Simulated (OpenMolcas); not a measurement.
# Run report: CH4N2S, excited-state calculation (part 1 of 4)

CH4N2S, computed with RASSCF/ANO-R1, sfX2C (OpenMolcas 26.06).

The geometry comes from this level: PBE0-D4/def2-TZVP.

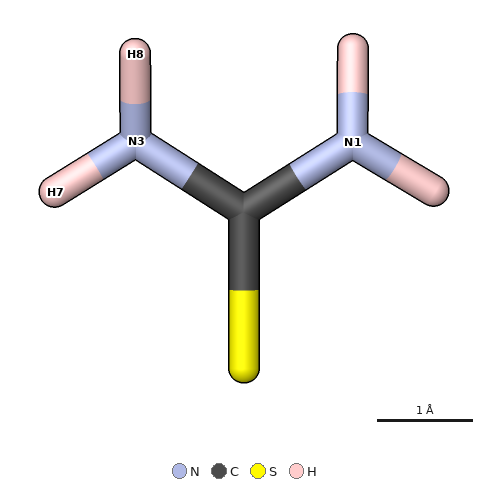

*The input geometry (stick view, seen on its broad side; atoms are numbered from 1 in the order of the input).*

Bond lengths as drawn: C–N 1.35 Å, C–S 1.66 Å and H–N 1.00 to 1.01 Å.

**The input**
```
* CH4N2S RASSCF

&gateway
 coord
 8
 angstrom
 N        0.139170       1.124690      -0.314810
 C       -0.211140      -0.183550      -0.349750
 N        0.125480      -0.894630       0.753200
 S       -0.991870      -0.862260      -1.643000
 H       -0.222080       1.691000      -1.061710
 H        0.309600       1.581210       0.566090
 H       -0.004930      -1.888350       0.685650
 H        0.855790      -0.568120       1.364330
 basis=ANO-R1
 group=NoSym
 ricd

&seward

&rasscf
 fileorb=$CurrDir/step2.RasOrb
 spin=1
 nactel=4 2 2
 inactive=18
 ras1=2
 ras2=0
 ras3=2
 ciroot=6 6 1
 orblisting=NoCore
 orbappear=Compact
```

Hardware: 1 thread of Arm Neoverse V1, 24 GiB of memory available, shared host.

Launch command:
```bash
export MOLCAS_MEM=1860
pymolcas step6.input > step6.log
```

**What the program printed**
```
--- Start Module: gateway ---

                                              &GATEWAY

                       available to each process: 1.9 GB of memory, 1 thread

++    Symmetry information:
      ---------------------

                    Character Table for C1

                             E
                    a        1  x, y, xy, Rz, z, xz, Ry, yz, Rx, I
--

++    Basis set information:
      ----------------------

      Basis set label: N.ANO-R...3S2P1D.

      Electronic valence basis set:
      ------------------
      Associated Effective Charge   7.000000 au
      Associated Actual Charge      7.000000 au
      Nuclear Model: Finite nucleus - Gaussian distribution
        Gaussian exponent, Xi/bohr**(-2):  6.28656E+08

      Shell  nPrim  nBasis  Cartesian Spherical Contaminant
         s      13       3        X
         p       8       2        X
         d       4       1                 X

      Basis set label: C.ANO-R...3S2P1D.

      Electronic valence basis set:
      ------------------
      Associated Effective Charge   6.000000 au
      Associated Actual Charge      6.000000 au
      Nuclear Model: Finite nucleus - Gaussian distribution
        Gaussian exponent, Xi/bohr**(-2):  6.80775E+08

      Shell  nPrim  nBasis  Cartesian Spherical Contaminant
         s      12       3        X
         p       7       2        X
         d       3       1                 X

      Basis set label: N.ANO-R...3S2P1D.

      Electronic valence basis set:
      ------------------
      Associated Effective Charge   7.000000 au
      Associated Actual Charge      7.000000 au
      Nuclear Model: Finite nucleus - Gaussian distribution
        Gaussian exponent, Xi/bohr**(-2):  6.28656E+08

      Shell  nPrim  nBasis  Cartesian Spherical Contaminant
         s      13       3        X
         p       8       2        X
         d       4       1                 X

      Basis set label: S.ANO-R...4S3P1D.

      Electronic valence basis set:
      ------------------
      Associated Effective Charge  16.000000 au
      Associated Actual Charge     16.000000 au
      Nuclear Model: Finite nucleus - Gaussian distribution
        Gaussian exponent, Xi/bohr**(-2):  4.04080E+08

      Shell  nPrim  nBasis  Cartesian Spherical Contaminant
         s      17       4        X
         p      11       3        X
         d       7       1                 X

      Basis set label: H.ANO-R...2S1P.

      Electronic valence basis set:
      ------------------
      Associated Effective Charge   1.000000 au
      Associated Actual Charge      1.000000 au
      Nuclear Model: Finite nucleus - Gaussian distribution
        Gaussian exponent, Xi/bohr**(-2):  2.12482E+09

      Shell  nPrim  nBasis  Cartesian Spherical Contaminant
         s       7       2        X
         p       4       1        X
--

++    Molecular structure info:
      -------------------------

                    ************************************************
                    **** Cartesian Coordinates / bohr, angstrom ****
                    ************************************************

     Center  Label                x              y              z                     x              y              z
        1      N1               0.262993       2.125356      -0.594905              0.139170       1.124690      -0.314810
        2      C2              -0.398997      -0.346859      -0.660932             -0.211140      -0.183550      -0.349750
        3      N3               0.237123      -1.690606       1.423342              0.125480      -0.894630       0.753200
        4      S4              -1.874363      -1.629435      -3.104820             -0.991870      -0.862260      -1.643000
        5      H5              -0.419670       3.195527      -2.006341             -0.222080       1.691000      -1.061710
        6      H6               0.585059       2.988054       1.069755              0.309600       1.581210       0.566090
        7      H7              -0.009316      -3.568464       1.295691             -0.004930      -1.888350       0.685650
        8      H8               1.617209      -1.073591       2.578210              0.855790      -0.568120       1.364330

                    ***************************************
                    *    InterNuclear Distances / bohr    *
                    ***************************************

               1 N1            2 C2            3 N3            4 S4            5 H5            6 H6
    1 N1       0.000000
    2 C2       2.560164        0.000000
    3 N3       4.316891        2.560175        0.000000
    4 S4       4.996641        3.129584        4.996635        0.000000
    5 H5       1.898275        3.789334        6.005697        5.157814        0.000000
    6 H6       1.902384        3.883978        4.704885        6.693059        3.242668        0.000000
    7 H7       6.005672        3.789322        1.898257        5.157783        7.538129        6.587280
    8 H8       4.704872        3.883975        1.902384        6.693046        6.587287        4.453957

               7 H7            8 H8
    7 H7       0.000000
    8 H8       3.242658        0.000000

                    *******************************************
                    *    InterNuclear Distances / angstrom    *
                    *******************************************

               1 N1            2 C2            3 N3            4 S4            5 H5            6 H6
    1 N1       0.000000
    2 C2       1.354780        0.000000
    3 N3       2.284401        1.354787        0.000000
    4 S4       2.644109        1.656105        2.644105        0.000000
    5 H5       1.004524        2.005229        3.178078        2.729398        0.000000
    6 H6       1.006698        2.055313        2.489718        3.541814        1.715946        0.000000
    7 H7       3.178065        2.005223        1.004514        2.729381        3.989006        3.485839
    8 H8       2.489711        2.055311        1.006698        3.541807        3.485842        2.356932

               7 H7            8 H8
    7 H7       0.000000
    8 H8       1.715941        0.000000

                    **************************************
                    *    Valence Bond Angles / degree    *
                    **************************************
                          Atom centers                 Phi
                      2 C2       1 N1       5 H5       115.61
                      2 C2       1 N1       6 H6       120.28
                      5 H5       1 N1       6 H6       117.12
                      1 N1       2 C2       3 N3       114.94
                      2 C2       3 N3       7 H7       115.61
                      2 C2       3 N3       8 H8       120.28
                      7 H7       3 N3       8 H8       117.12

           ***************************************************************
           *              Valence Dihedral Angles / degree               *
           ***************************************************************
                    Atom centers                       Phi1     Phi2     Theta
           3 N3       2 C2       1 N1       5 H5        114.94   115.61  -171.32
           3 N3       2 C2       1 N1       6 H6        114.94   120.28   -21.41
           1 N1       2 C2       3 N3       7 H7        114.94   115.61  -171.32
           1 N1       2 C2       3 N3       8 H8        114.94   120.28   -21.41
--

            Nuclear Potential Energy            158.22658111 au

--- Stop Module: gateway /rc=_RC_ALL_IS_WELL_ ---

--- Start Module: seward ---

                                              &SEWARD

                       available to each process: 1.9 GB of memory, 1 thread

               SEWARD will generate:
                  Multipole Moment integrals up to order  2
                  Kinetic Energy integrals
                  Nuclear Attraction integrals (finite nuclei - Gaussian type)
                  One-Electron Hamiltonian integrals
                  Velocity integrals
                  Relativistic X2C integrals
                  Orbital angular momentum around ( -0.7358  -0.6396  -1.2188 )
                  Velocity quadrupole around ( -0.7358  -0.6396  -1.2188 )
                  Atomic mean-field integrals
                  RI decomposed two-electron repulsion integrals stored Cholesky style
                   - acCD auxiliary basis
                   - CD Threshold:   1.00E-04

                   Integrals are discarded if absolute value <: 1.00E-14
                   Integral cutoff threshold is set to       <: 1.00E-16

            Nuclear Potential Energy            158.22658111 au

      Basis set specifications :
      Symmetry species         a
      Basis functions           80

--- Stop Module: seward /rc=_RC_ALL_IS_WELL_ ---
--- Module seward spent 2 seconds ---

--- Start Module: rasscf ---

                                              &RASSCF

                       available to each process: 1.9 GB of memory, 1 thread

      Header of the ONEINT file:
      --------------------------

      OrdInt status: non-squared

      Cartesian coordinates in angstrom:
      -----------------------------------------------------
      No.  Label        X            Y            Z
      -----------------------------------------------------
       1   N1         0.13917000   1.12469000  -0.31481000
       2   C2        -0.21114000  -0.18355000  -0.34975000
       3   N3         0.12548000  -0.89463000   0.75320000
       4   S4        -0.99187000  -0.86226000  -1.64300000
       5   H5        -0.22208000   1.69100000  -1.06171000
       6   H6         0.30960000   1.58121000   0.56609000
       7   H7        -0.00493000  -1.88835000   0.68565000
       8   H8         0.85579000  -0.56812000   1.36433000
      -----------------------------------------------------
      Nuclear repulsion energy =  158.22658111

++    Wave function specifications:
      -----------------------------

      Number of closed shell electrons          36
      Number of electrons in active shells       4
      Max number of holes in RAS1 space          2
      Max nr of electrons in RAS3 space          2
      Number of inactive orbitals               18
      Number of active orbitals                  4
      Number of secondary orbitals              58
      Spin quantum number                      0.0
      State symmetry                             1
--

++    Orbital specifications:
      -----------------------

      Symmetry species                           1
                                                 a
      Frozen orbitals                            0
      Inactive orbitals                         18
      Active orbitals                            4
      RAS1 orbitals                              2
      RAS2 orbitals                              0
      RAS3 orbitals                              2
      Secondary orbitals                        58
      Deleted orbitals                           0
      Number of basis functions                 80
--

++    CI expansion specifications:
      ----------------------------

      Number of CSFs                            15
      Number of spin combinations               16
      Number of determinants                    27
      Number of root(s) required                 6
      Root chosen for geometry opt.              6
      CI roots used                              1     2     3     4     5     6
      weights                                0.167 0.167 0.167 0.167 0.167 0.167
      highest root included in the CI            6
      max. size of the explicit Hamiltonian     15
--

++    Optimization specifications:
      ----------------------------

      RASSCF algorithm: LK RI/DF
      Maximum number of macro iterations       200
      Maximum number of SX iterations          100
      Threshold for RASSCF energy            1.000E-08
      Threshold for max MO rotation          1.000E-01
      Threshold for max BLB element          1.000E-04
      Level shift parameter                  5.000E-01
      Make Quasi-Newton update
--

      The MO-coefficients are taken from the file:
      step2.RasOrb
      Title: RASSCF average (pseudo-natural) orbitals

      Total molecular charge    0.00

      ************************************************************************************************************************
      *                                            Wave function control section                                             *
      ************************************************************************************************************************

                                         RASSCF iterations: Energy and convergence statistics
                                         ----------------------------------------------------

          iter iter root      energy       change     param      element    value   shift minimum  type update hh:mm:ss
 Nr of preliminary CI iterations:   1
        1   1    4    0  -547.63865603    0.00E+00   2.22E-03   20  22 1  2.22E-03*  0.38   0.00    SX    NO    0:00:00
        2   1    4    0  -547.63867719   -2.12E-05*  2.25E-03   20  22 1  2.25E-03*  0.38   0.00    SX    NO    0:00:00
        3   1    4    0  -547.63869584   -1.87E-05*  2.28E-03   20  22 1  2.27E-03*  0.38   0.00    SX    NO    0:00:00
        4   1    4    0  -547.63871426   -1.84E-05*  2.30E-03   20  22 1  2.30E-03*  0.38   0.00    SX    NO    0:00:00
        5   1    4    0  -547.63873264   -1.84E-05*  3.42E-03   20  22 1  2.32E-03*  0.38   2.50    LS   YES    0:00:00
        6   1    4    0  -547.63876003   -2.74E-05*  1.64E-01*  20  22 1  2.35E-03*  0.38   2.50    QN   YES    0:00:00
        7   1    7    0  -547.63733655    1.42E-03*  6.16E-02   17  28 1  2.89E-02*  0.39   0.35    LS   YES    0:00:00
        8   1    7    0  -547.63868261   -1.35E-03*  7.32E-02   16  22 1 -5.87E-03*  0.39   2.50    LS   YES    0:00:00
        9   1    5    0  -547.63895151   -2.69E-04*  1.31E-02   17  28 1 -8.78E-03*  0.38   0.73    QN   YES    0:00:00
       10   1    6    0  -547.63873545    2.16E-04*  6.80E-03   17  28 1  1.21E-02*  0.38   0.24    LS   YES    0:00:00
       11   1    5    0  -547.63889498   -1.60E-04*  9.86E-03   17  28 1  4.56E-03*  0.38   2.50    LS   YES    0:00:00
       12   1    5    0  -547.63894476   -4.98E-05*  3.45E-02   20  22 1  2.32E-03*  0.38   0.74    QN   YES    0:00:00
       13   1    4    0  -547.63857735    3.67E-04*  1.40E-01*  22  33 1  2.47E-03*  0.38  -0.50    QN   YES    0:00:00
       14   1    6    0  -547.63917531   -5.98E-04*  2.11E-02   17  28 1  7.04E-03*  0.38   0.84    QN   YES    0:00:00
       15   1    5    0  -547.63916661    8.70E-06*  5.96E-02   17  28 1 -1.04E-02*  0.38   0.39    QN   YES    0:00:00
       16   1    5    0  -547.63908191    8.47E-05*  2.82E-02   17  28 1 -1.17E-02*  0.38   0.27    LS   YES    0:00:00
       17   1    5    0  -547.63918909   -1.07E-04* -2.27E-01*  17  28 1 -3.00E-03*  0.38   1.40    QN   YES    0:00:00
       18   1    8    0  -547.63398381    5.21E-03* -1.10E-01*  20  22 1 -1.14E-02*  0.39   0.05    LS   YES    0:00:00
       19   1    7    0  -547.63795923   -3.98E-03* -1.15E-01*  17  28 1 -2.60E-02*  0.39   2.50    LS   YES    0:00:00
       20   1    5    0  -547.63919461   -1.24E-03*  1.99E-02   17  28 1 -2.07E-02*  0.38   2.50    QN   YES    0:00:00
       21   1    5    0  -547.63916602    2.86E-05*  9.72E-03   17  28 1 -6.32E-03*  0.38   0.28    LS   YES    0:00:00
       22   1    5    0  -547.63919076   -2.47E-05* -1.44E-01*  17  28 1 -4.22E-03*  0.38   1.59    QN   YES    0:00:00
       23   1    8    0  -547.63667405    2.52E-03* -7.72E-02   17  28 1 -1.06E-02*  0.39   0.04    LS   YES    0:00:00
       24   1    7    0  -547.63873435   -2.06E-03* -7.67E-02   17  28 1 -2.16E-02*  0.38   2.24    LS   YES    0:00:00
       25   1    5    0  -547.63916723   -4.33E-04*  5.58E-03   17  28 1 -1.30E-02*  0.38   2.50    QN   YES    0:00:00
       26   1    5    0  -547.63914850    1.87E-05*  2.95E-03   17  28 1 -3.22E-03*  0.38   0.24    LS   YES    0:00:00
       27   1    5    0  -547.63916122   -1.27E-05*  2.19E-02   17  28 1 -3.18E-03*  0.38   2.14    QN   YES    0:00:00
       28   1    5    0  -547.63918737   -2.62E-05*  4.26E-03   17  28 1 -4.35E-03*  0.38   0.75    QN   YES    0:00:00
       29   1    5    0  -547.63921535   -2.80E-05* -1.19E-02   17  28 1 -5.11E-03*  0.38   1.39    QN   YES    0:00:00
       30   1    6    0  -547.63912747    8.79E-05* -5.24E-03   18  43 1 -3.45E-03*  0.38   0.36    LS   YES    0:00:00
       31   1    5    0  -547.63922670   -9.92E-05*  3.85E-03   17  28 1 -2.50E-03*  0.38   1.62    SX   YES    0:00:00
       32   1    5    0  -547.63928783   -6.11E-05*  5.66E-03   17  28 1 -1.48E-03*  0.38   2.50    LS   YES    0:00:00
       33   1    5    0  -547.63930772   -1.99E-05*  6.88E-03   18  43 1  1.33E-03*  0.38   0.74    QN   YES    0:00:00
       34   1    5    0  -547.63932348   -1.58E-05* -4.28E-03   16  57 1  4.02E-04*  0.38   1.37    QN   YES    0:00:00
       35   1    4    0  -547.63932480   -1.33E-06* -7.40E-04   17  28 1 -3.20E-04*  0.38   0.64    QN   YES    0:00:00
       36   1    4    0  -547.63932585   -1.05E-06* -4.09E-02   17  28 1 -6.51E-04*  0.38   1.52    QN   YES    0:00:00
       37   1    6    0  -547.63875268    5.73E-04* -2.56E-02   17  28 1  6.01E-03*  0.38   0.03    LS   YES    0:00:00
       38   1    5    0  -547.63925614   -5.03E-04* -1.39E-02   17  28 1  2.90E-03*  0.38   1.57    LS   YES    0:00:00
       39   1    4    0  -547.63932666   -7.05E-05*  4.65E-04   18  43 1  2.11E-04*  0.38   1.04    QN   YES    0:00:00
       40   1    4    0  -547.63932681   -1.44E-07*  6.97E-04   17  28 1 -4.97E-04*  0.38   2.50    LS   YES    0:00:00
       41   1    4    0  -547.63932669    1.23E-07* -6.48E-04   17  28 1 -6.61E-04*  0.38   0.20    QN   YES    0:00:00
       42   1    4    0  -547.63932694   -2.56E-07*  4.08E-04   17  28 1 -5.67E-04*  0.38   1.87    SX   YES    0:00:00
       43   1    4    0  -547.63932793   -9.83E-07*  2.48E-03   17  28 1 -1.26E-04*  0.38   1.09    QN   YES    0:00:00
       44   1    4    0  -547.63932856   -6.30E-07*  2.54E-03   21  23 1  9.07E-05   0.38   2.03    LS   YES    0:00:00
       45   1    4    0  -547.63932878   -2.20E-07* -1.21E-03   17  28 1  1.12E-04*  0.38   1.09    QN   YES    0:00:00
       46   1    4    0  -547.63932903   -2.59E-07* -1.80E-03   17  28 1  1.52E-04*  0.38   2.50    LS   YES    0:00:00
       47   1    4    0  -547.63932924   -2.01E-07*  1.06E-03   17  28 1  1.59E-04*  0.38   1.38    QN   YES    0:00:00
       48   1    4    0  -547.63932936   -1.28E-07*  5.46E-04   16  22 1 -5.08E-05   0.38   1.31    QN   YES    0:00:00
```

Cost: the OpenMolcas run behind this (8 atoms in its input) took 16 s of wall time on one thread of Arm Neoverse V1. The machine was shared with other jobs.
